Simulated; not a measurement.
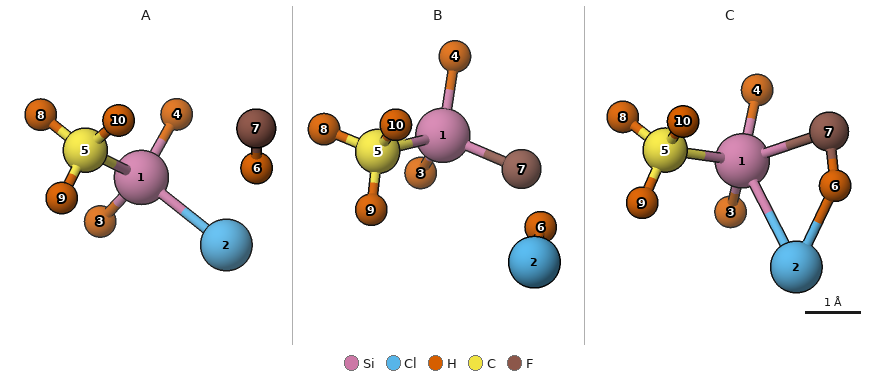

Three geometries of CH6ClFSi: a saddle point and the two minima that it joins, in shuffled order. Style: ball-and-stick. Shown from a free direction. Sticks join atoms that are closer than about 1.2 times the sum of their covalent radii (a little more with hydrogen).

Stationary points at PBE0-D4/def2-TZVP, single-point energies with CCSD(T)/CBS, BLYP-D4, B97M-V, SPW92 (LDA) (def2-TZVPP where no basis is named). The energies are electronic, without zero-point or thermal terms, and both ends are the minima reached downhill from the saddle, with any fragments still in contact. CCSD(T)/CBS stands for a frozen-core estimate: MP2 correlation extrapolated from def2-TZVPP and def2-QZVPP, CCSD(T) minus MP2 from the smaller set.

### Identify the saddle point and describe the reaction.

Frame C is the saddle point. Counted by bonded pieces, A holds CH₅ClSi + HF and B holds CH₅FSi + HCl. From A over the saddle to B, bonds form: Si1–F7 (3.65 → 1.96 → 1.62 Å), Cl2–H6 (2.21 → 1.66 → 1.29 Å). Bonds break: Si1–Cl2 (2.09 → 2.44 → 4.26 Å), H6–F7 (0.93 → 1.05 → 1.97 Å). The saddle has one imaginary mode, 379i cm⁻¹. With CCSD(T)/CBS the barrier is 31.9 kcal/mol from A and 39.3 kcal/mol from B, and B lies 7.4 kcal/mol below A.

| level | barrier from A (kcal/mol) | barrier from B (kcal/mol) | B less A (kcal/mol) |
| --- | --- | --- | --- |
| CCSD(T)/CBS | 31.9 | 39.3 | −7.4 |
| BLYP-D4 | 27.5 | 35.4 | −7.9 |
| B97M-V | 30.4 | 39.1 | −8.7 |
| SPW92 (LDA) | 19.1 | 24.2 | −5.1 |

Against CCSD(T)/CBS, B97M-V comes closest on the barrier from A (−1.5 kcal/mol) and SPW92 (LDA) misses most (−12.8 kcal/mol).

Limits of the set-up: the start holds two separate molecules, 2.2 Å apart at their closest, whose relative position is a soft coordinate.

Time and hardware: 12 of the runs behind this (inputs of 10 atoms) took 2.1 s to 3.5 min of wall time each (median 7.8 s), on 4 threads of AMD EPYC. For example: BLYP-D4/def2-TZVPP (3 runs), 3.7 to 4.1 s each; B97M-V/def2-TZVPP (3 runs), 12 to 13 s each; PBE0-D4/def2-TZVP vibrational analysis (3 runs), 3.1 to 3.5 min each. Launch command: `dft run in.yaml --threads 4 --pin off --events-out ev --progress --plain --max-ram 9574MiB`. Each time covers all that its run computed. The hosts were shared with other jobs. The program was a development build.
